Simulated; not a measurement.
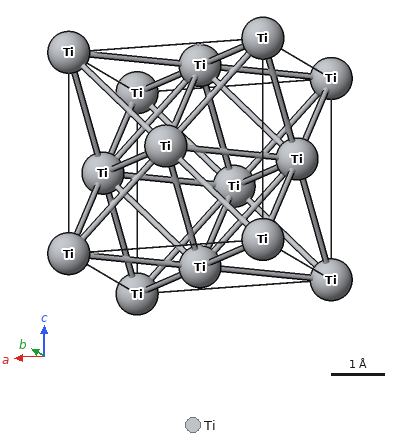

The structure as given in the input (ball-and-stick view of the cell 4 times as large as that of the calculation, set on its symmetry axes, seen at an oblique angle). Near neighbours in the crystal (not all of them lie inside the picture): Ti has 12 Ti at 2.79 Å.

# Ti: single-point calculation

- system: Ti (Fm-3m, 1 atom in the cell)
- method: DFT, PBE, PAW with the program's default frozen-core files, scalar-relativistic, no spin polarisation

Its volume is 0.88 times that of the source entry. It belongs to a series of runs on one base structure; here: volume scaled by 0.884, to set the pressure.

**Input**
```yaml
crystal:
  lattice:
    - [0.0, 1.974825654, 1.974825654]
    - [1.974825654, 0.0, 1.974825654]
    - [1.974825654, 1.974825654, 0.0]
  atoms:
    - { symbol: Ti, position: [0.0, 0.0, 0.0] }
kpoints:
  mp_grid: { grid: [17, 17, 17] }
scf:
  occupations: { method: fermi_dirac, width: 0.1 }
hamiltonian:
  xc: pbe
  pseudopotentials: { kind: paw }
output:
  forces: true
  stress: true
  eigenvalues: true
```

Hardware: 1 thread of Arm Neoverse V2, 112 GiB of memory available, shared host.

Command:
```bash
dft run input.yaml --threads 1 --pin off --max-ram 3584MiB --backend cpu --events-out ev --progress --plain --runs-dir out
```

**What the program printed**
```
Engine: dft, aarch64-unknown-linux-gnu
Pseudopotentials: kind: paw
Pseudopotential: Ti, paw, valence charge 12, recommended cutoff 420 eV (normal), Ti.paw
Functional definition: PBE
  parameter kappa = 0.804
  parameter beta = 0.06672455060314922
  exchange = pbe_x(kappa = kappa, mu = beta*pi^2/3)
  correlation = pbe_c(beta = beta)
Crystal: 1 atoms, lattice volume = 15.403 Å³
Basis set: ecut = 420 eV, 307 PW (Γ), exchange–correlation on 40×40×40 points (8 copies of the dense FFT grid, shifted against one another)
Bands: 10, of which v1, the nominal top of the filled ones, is band 6 counted from 1 (5 counted from 0)
Symmetry: 48 space group operations
Space group: Fm-3m (ITA 225), of the structure as read, at distance tolerance 2.5e-5 Å
k-points: 165 of 4913
Non-local potential: Ti, projectors of the file, l = 0: 3, l = 1: 2, l = 2: 3, l = 3: 1
PAW form: soft (Blöchl's): semilocal exchange-correlation on the pseudo side does not see the compensation charge
PAW one-centre angular grid: Ti, 590 points (default); XC on 64 Gauss nodes
Initial density: superposition of atomic densities (neutral atoms: chi_scale 0, normalization atom), corrected by the library's trained network
Initial wavefunctions: pseudopotential atomic-orbital guess
Functional: x = pbe(κ = 0.804, μ = 0.2195149727645171), c = pbe(β = 0.06672455060314922)
SCF iter   1: F=—  HF=-2499.543543 eV  |F-HF|=—  |Δ(HF+E_count)|=         —  Δρ=3.21e-3  dr2=3.56e-4  ethr=1.77e-3  ⟨swp⟩=4.4  Hψ=8550  notcnv=0
preconditioner: auto → none  [metal: Δε(μ)=0.017 eV  Ē_g=4.643 eV  σ=0.100 eV  W_gap=0.04  n_scr=0 (ndim 8)  ℏωp=18.9 eV  f_vac=0.000  D(μ)=1.48/eV (n_scr^D=14)]
SCF iter   2: F=—  HF=-2499.543591 eV  |F-HF|=—  |Δ(HF+E_count)|=   4.86e-5  Δρ=1.62e-3  dr2=9.43e-5  ethr=2.97e-6  ⟨swp⟩=1.6  Hψ=3356  notcnv=0
SCF iter   3: F=—  HF=-2499.543699 eV  |F-HF|=—  |Δ(HF+E_count)|=   1.08e-4  Δρ=3.94e-4  dr2=2.18e-5  ethr=7.86e-7  ⟨swp⟩=2.9  Hψ=2460  notcnv=0
SCF iter   4: F=—  HF=-2499.543692 eV  |F-HF|=—  |Δ(HF+E_count)|=   7.59e-6  Δρ=6.72e-5  dr2=6.06e-7  ethr=1.81e-7  ⟨swp⟩=2.8  Hψ=2677  notcnv=0
iter 5 did not close the SCF: its close was put off for the readings that it lacked (scf_convergence_deferred on its scf_iter line)
SCF iter   5: F=-2499.543691 eV  HF=-2499.543691 eV  |F-HF|=1.74e-8  |Δ(HF+E_count)|=   1.12e-7  Δρ=1.25e-5  dr2=2.36e-8  ethr=5.05e-9  ⟨swp⟩=2.9  Hψ=2799  notcnv=0
SCF iter   6: F=-2499.543691 eV  HF=-2499.543691 eV  |F-HF|=2.17e-9  |Δ(HF+E_count)|=   5.59e-9  Δρ=4.47e-6  dr2=3.09e-9  ethr=1.96e-10  ⟨swp⟩=2.0  Hψ=5001  notcnv=0
SCF 1 converged in 6 iterations: F = -2499.543691 eV  dr2 = 3.09e-9
  greatest PAW one-centre occupation: 0.999 electrons in one spin orbital (limit 2), on the Ti atom at site 0 (counted from 0), in its partial waves of l = 0
SCF converged after 6 iterations
Free energy (F): -2499.543691 eV
Harris-Foulkes:  -2499.543691 eV  (|F-HF|=2.17e-9)
Internal energy: -2499.494875 eV  (E = F + TS)
E sigma→0 (E₀):  -2499.519283 eV
Entropy (-TS):   -0.048817 eV (-48.817 meV/atom)
Fermi energy:    15.270221 eV
--- Per-component energies (eV) ---
  E_band       = -131.694371
  E_kinetic    = 276.015618
  E_local      = -746.647797  (includes V_loc(G=0)·N_el)
  E_nonlocal   = 8.558119
  E_hartree    = 312.845038
  E_xc         = -98.513529
  E_vxc        = -123.363060  (∫ρ·V_xc dr)
  E_paw        = -1048.236601  (= ΣΔE_a)
  E_vpaw       = -171.949340  (= ΣTr[D̂ρ^β])
  E_aug_tail   = 0.000131  (compensation charges beyond the density's cutoff)
  E_ewald      = -1203.515854
  E_smearing   = -0.048817  (= −TS)
  E_closure    = -0.000000  (closes the sum)
  Σ components = -2499.543691   (vs F -2499.543691, Δ=0.00e0)
--- Forces (eV/Å), atoms counted from 1 ---
  atom   1  Ti    -0.00000000    -0.00000000    -0.00000000
  max |Σ_I F_I| component: 6.57e-32 eV/Å
--- Stress (GPa, compression-positive) ---
       16.221830      -0.000000      -0.000000
       -0.000000      16.221830      -0.000000
       -0.000000       0.000000      16.221830
  P = ⅓ Tr σ = 16.2218 GPa (162.218 kbar)
--- Band table (eV; the first three rows and the last of 165) ---
  k-point 0: bands = ["-41.1970", "-16.9077", "-16.9077", "-16.9077", "8.9582", "16.2126", "16.2126", "16.2126", "18.1404", "18.1404"]
  k-point 1: bands = ["-41.1903", "-16.9427", "-16.9119", "-16.9119", "9.0837", "16.1299", "16.2603", "16.2603", "18.1074", "18.1074"]
  k-point 2: bands = ["-41.1712", "-17.0422", "-16.9240", "-16.9240", "9.4487", "15.9092", "16.3820", "16.3820", "18.0363", "18.0363"]
  k-point 164: bands = ["-40.9321", "-17.5738", "-17.5117", "-17.2579", "13.4590", "14.6669", "14.9982", "17.7137", "19.6909", "24.2048"]
```

**Key numbers**

```json
{"quantity": "outcome", "value": "converged"}
{"quantity": "space group (tolerance 0.01 Å)", "value": "Fm-3m (225)"}
{"quantity": "electrons treated", "value": "12"}
{"quantity": "free energy", "value": "−2499.5437 eV"}
{"quantity": "Fermi energy", "value": "15.270 eV"}
{"quantity": "pressure", "value": "16.22 GPa"}
{"quantity": "largest force (length of the vector)", "value": "under 0.001 eV/Å"}
{"quantity": "wall time", "value": "1.5 s"}
{"quantity": "peak memory", "value": "0.29 GiB"}
```

**Notes**

The cell is under a pressure of 16.2 GPa at this level, so it is not at its equilibrium volume.
